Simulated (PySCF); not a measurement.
# triplet CH2ClI at 6 levels

Wanted: a comparison of 6 runs (UHF/STO-3G, UHF/3-21G, U-wB97M-V/def2-SVPD, U-wB97X/def2-SVPD, UB2PLYP/def2-SVPD, UCAM-B3LYP/def2-SVPD) of triplet CH2ClI. Input form: a Python script.

The calculation is run with PySCF 2.14.0.

1 further run of the same task is left out (set aside as unsound or not needed).

**1. The molecule**

CH2ClI has 5 atoms, charge 0, and is taken as a triplet. As SMILES of the parent species, `ClCI`. Geometry: relaxed at PBE0-D4/def2-TZVP. That shape belongs to the parent species and isn't relaxed for this state.

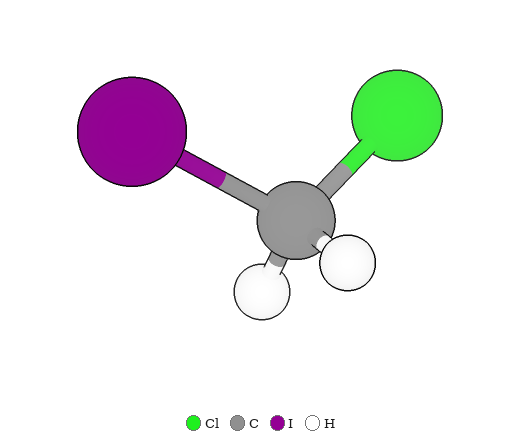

The structure, seen from a chosen angle (chlorine green, carbon grey, iodine purple, hydrogen white).

**2. A single-point energy at UHF/STO-3G (run 1)**

Input file input.xyz:

```xyz
5

Cl    -1.482060     0.193760     0.868050
C     -0.060630     0.102140    -0.155090
I      1.553870    -1.000400     0.702870
H      0.310770     1.105040    -0.335830
H     -0.321930    -0.400540    -1.080000
```

Input file job.py:

```python
from pyscf import gto, scf

mol = gto.M(
    atom='input.xyz',
    basis='sto-3g',
    verbose=3,
    max_memory=1860,
    charge=0,
    spin=2,
)

calc0 = scf.UHF(mol)
calc0.conv_tol = 1e-10
calc0.kernel()
if not calc0.converged:
    calc0 = calc0.newton().run(calc0.mo_coeff, calc0.mo_occ)

etot = calc0.e_tot
print('Final energy', etot)
```

Run with:

```sh
$ OMP_NUM_THREADS=1 python job.py
```

The program printed:

```text
WARN: HOMO -0.10267115229023 >= LUMO -0.510503066664757

WARN: HOMO -0.0563102270790122 >= LUMO -0.0859608294522503

converged SCF energy = -7343.6333703414  <S^2> = 2.0056488  2S+1 = 3.0037635
Final energy -7343.6333703414
```

Run time: 0.95 s. Hardware: 1 thread of Arm Neoverse V1, shared host; peak memory 0.12 GiB.

**3. The energy at UHF/3-21G (run 2)**

Input file run.py:

```python
from pyscf import gto

system = gto.M(
    atom='''
Cl      -1.482060       0.193760       0.868050
C       -0.060630       0.102140      -0.155090
I        1.553870      -1.000400       0.702870
H        0.310770       1.105040      -0.335830
H       -0.321930      -0.400540      -1.080000
''',
    spin=2,
    verbose=4,
    max_memory=1860,
    basis='3-21g',
)

myscf = system.UHF()
myscf.conv_tol = 1e-10
myscf.kernel()
if not myscf.converged:
    myscf = myscf.newton().run(myscf.mo_coeff, myscf.mo_occ)

etot = myscf.e_tot
print('E(%s) = %.9f' % ('HF', etot))
```

Run with:

```sh
$ OMP_NUM_THREADS=1 python run.py
```

The program printed:

```text
PySCF version 2.14.0

[INPUT] num. atoms = 5
[INPUT] num. electrons = 78
[INPUT] charge = 0
[INPUT] spin (= nelec alpha-beta = 2S) = 2
[INPUT] symmetry False subgroup None
[INPUT] Mole.unit = angstrom
[INPUT] Symbol           X                Y                Z      unit          X                Y                Z       unit  Magmom
[INPUT]  1 Cl    -1.482060000000   0.193760000000   0.868050000000 AA   -2.800687500173   0.366153333896   1.640376762429 Bohr   0.0
[INPUT]  2 C     -0.060630000000   0.102140000000  -0.155090000000 AA   -0.114574094932   0.193016626363  -0.293077624659 Bohr   0.0
[INPUT]  3 I      1.553870000000  -1.000400000000   0.702870000000 AA    2.936388733178  -1.890482015015   1.328231801173 Bohr   0.0
[INPUT]  4 H      0.310770000000   1.105040000000  -0.335830000000 AA    0.587270187731   2.088222956689  -0.634626724413 Bohr   0.0
[INPUT]  5 H     -0.321930000000  -0.400540000000  -1.080000000000 AA   -0.608359531281  -0.756910901933  -2.040904214530 Bohr   0.0

[... 27 lines left out ...]
WARN: HOMO -0.00963092635904061 >= LUMO -0.338651040438814
[... 58 lines left out ...]
converged SCF energy = -7383.24737505553  <S^2> = 2.0086086  2S+1 = 3.0057336
E(HF) = -7383.247375056
```

It took 1.3 s on 1 thread of Arm Neoverse V1, shared host; peak memory 0.13 GiB.

Run 3 isn't shown in full; the table further down has it.

**4. A single-point energy at U-wB97X/def2-SVPD (core potential) (run 4)**

Input file job.py:

```python
from pyscf import gto, dft

system = gto.M(
    atom=[
    ('Cl', (-1.482060, 0.193760, 0.868050)),
    ('C', (-0.060630, 0.102140, -0.155090)),
    ('I', (1.553870, -1.000400, 0.702870)),
    ('H', (0.310770, 1.105040, -0.335830)),
    ('H', (-0.321930, -0.400540, -1.080000)),
],
    charge=0,
    ecp={'I': 'def2-svp'},
    max_memory=1860,
    verbose=4,
    basis='def2-svpd',
    spin=2,
)

ks = dft.UKS(system)
ks.xc = 'wb97x'
ks.conv_tol = 1e-10
ks.grids.level = 5
ks.kernel()
if not ks.converged:
    ks = ks.newton().run(ks.mo_coeff, ks.mo_occ)

etot = ks.e_tot
print(f'total energy: {etot:.8f} hartree')
```

Run with:

```sh
$ OMP_NUM_THREADS=1 python job.py
```

The program printed:

```text
PySCF version 2.14.0

[INPUT] num. atoms = 5
[INPUT] num. electrons = 50
[INPUT] charge = 0
[INPUT] spin (= nelec alpha-beta = 2S) = 2
[INPUT] symmetry False subgroup None
[INPUT] Mole.unit = angstrom
[INPUT] Symbol           X                Y                Z      unit          X                Y                Z       unit  Magmom
[INPUT]  1 Cl    -1.482060000000   0.193760000000   0.868050000000 AA   -2.800687500173   0.366153333896   1.640376762429 Bohr   0.0
[INPUT]  2 C     -0.060630000000   0.102140000000  -0.155090000000 AA   -0.114574094932   0.193016626363  -0.293077624659 Bohr   0.0
[INPUT]  3 I      1.553870000000  -1.000400000000   0.702870000000 AA    2.936388733178  -1.890482015015   1.328231801173 Bohr   0.0
[INPUT]  4 H      0.310770000000   1.105040000000  -0.335830000000 AA    0.587270187731   2.088222956689  -0.634626724413 Bohr   0.0
[INPUT]  5 H     -0.321930000000  -0.400540000000  -1.080000000000 AA   -0.608359531281  -0.756910901933  -2.040904214530 Bohr   0.0

[... 40 lines left out ...]
WARN: HOMO -0.596558153697572 >= LUMO -0.673512700953033
[... 5 lines left out ...]
WARN: HOMO 0.0302774436567854 >= LUMO -0.0226191133024572
[... 9 lines left out ...]
WARN: HOMO -0.157688583539155 >= LUMO -0.308997523674687
[... 58 lines left out ...]
converged SCF energy = -796.909625991049  <S^2> = 2.0066094  2S+1 = 3.004403
total energy: -796.90962599 hartree
```

Run time: 56 s. Hardware: 1 thread of Arm Neoverse V1, shared host; peak memory 0.51 GiB.

Run 5 isn't shown in full; the table further down has it.

**5. A single-point energy at UCAM-B3LYP/def2-SVPD (core potential) (run 6)**

Input file input.py:

```python
from pyscf import gto, dft

mol = gto.Mole()
mol.atom = '''
Cl      -1.482060       0.193760       0.868050
C       -0.060630       0.102140      -0.155090
I        1.553870      -1.000400       0.702870
H        0.310770       1.105040      -0.335830
H       -0.321930      -0.400540      -1.080000
'''
mol.basis = 'def2-svpd'
mol.spin = 2
mol.ecp = {'I': 'def2-svp'}
mol.verbose = 3
mol.max_memory = 1860
mol.charge = 0
mol.build()

calc0 = dft.UKS(mol, xc='cam-b3lyp')
calc0.conv_tol = 1e-10
calc0.grids.level = 5
calc0.kernel()
if not calc0.converged:
    calc0 = calc0.newton().run(calc0.mo_coeff, calc0.mo_occ)

energy = calc0.e_tot
print('E(%s) = %.9f' % ('CAM-B3LYP', energy))
```

Run with:

```sh
$ OMP_NUM_THREADS=1 python input.py
```

The program printed:

```text
WARN: HOMO -0.607912155281042 >= LUMO -0.654107429481797

WARN: HOMO -0.136626030733389 >= LUMO -0.273082172760621

WARN: HOMO -0.125568552436057 >= LUMO -0.178146409414779

WARN: HOMO -0.171756840300517 >= LUMO -0.202395470127257

WARN: HOMO -0.181233023017619 >= LUMO -0.188682613099942

WARN: HOMO -0.177871657617324 >= LUMO -0.182675300705192

WARN: HOMO -0.179409289186125 >= LUMO -0.181445822394146

WARN: HOMO -0.179212824057949 >= LUMO -0.18110600917111

WARN: HOMO -0.179438952376408 >= LUMO -0.181107001056553

WARN: HOMO -0.179386487334703 >= LUMO -0.18100919473914

WARN: HOMO -0.179372984965475 >= LUMO -0.181017922523033

WARN: HOMO -0.179369310472936 >= LUMO -0.181017512741704

WARN: HOMO -0.179369403284966 >= LUMO -0.181018192272212

WARN: HOMO -0.179369489072712 >= LUMO -0.181019320656588

WARN: HOMO -0.179369593390525 >= LUMO -0.18101923283718

converged SCF energy = -796.866631654361  <S^2> = 2.0055552  2S+1 = 3.0037012
E(CAM-B3LYP) = -796.866631654
```

Run time: 54 s. Hardware: 1 thread of Arm Neoverse V1, shared host; peak memory 0.51 GiB.

**6. The series**

```tsv
run	level	core potential	integration grid	energy (Eh)	dipole moment (D)	HOMO energy (eV)	LUMO energy (eV)	wall time
1	UHF/STO-3G	–	–	-7343.633370	3.60	-3.25	0.93	0.95 s
2	UHF/3-21G	–	–	-7383.247375	2.85	-6.16	-1.85	1.3 s
3	U-wB97M-V/def2-SVPD (core potential)	def2-svp	5	-796.812615	1.76	-5.58	-3.90	2.5 min
4	U-wB97X/def2-SVPD (core potential)	def2-svp	5	-796.909626	1.80	-5.75	-4.07	56 s
5	UB2PLYP/def2-SVPD (core potential)	def2-svp	5	-796.407273	1.80	-4.63	-4.59	41 s
6	UCAM-B3LYP/def2-SVPD (core potential)	def2-svp	5	-796.866632	1.75	-4.88	–	54 s
```

**7. Summary of results**

```
                                 quantity          value
                      run 6: total energy  -796.86663 Eh
                     run 6: dipole moment         1.75 D
run 6: HOMO energy (highest over α and β)       -4.88 eV
                              run 6: ⟨S²⟩          2.006
```

**Reading.** The dipole moment (its size) runs from 1.75 D (UCAM-B3LYP/def2-SVPD) to 3.60 D (UHF/STO-3G). The two ends differ in method and basis and core potential. Totals of different functionals can't be ranked against each other. Some runs of one species differ in core potentials or relativity; totals across that change don't compare. In run 1 the basis is minimal, so the values are rough. In runs 1, 2 relativity is left out where basis or elements ask for it. All runs together took 5 min, the longest 2.5 min.
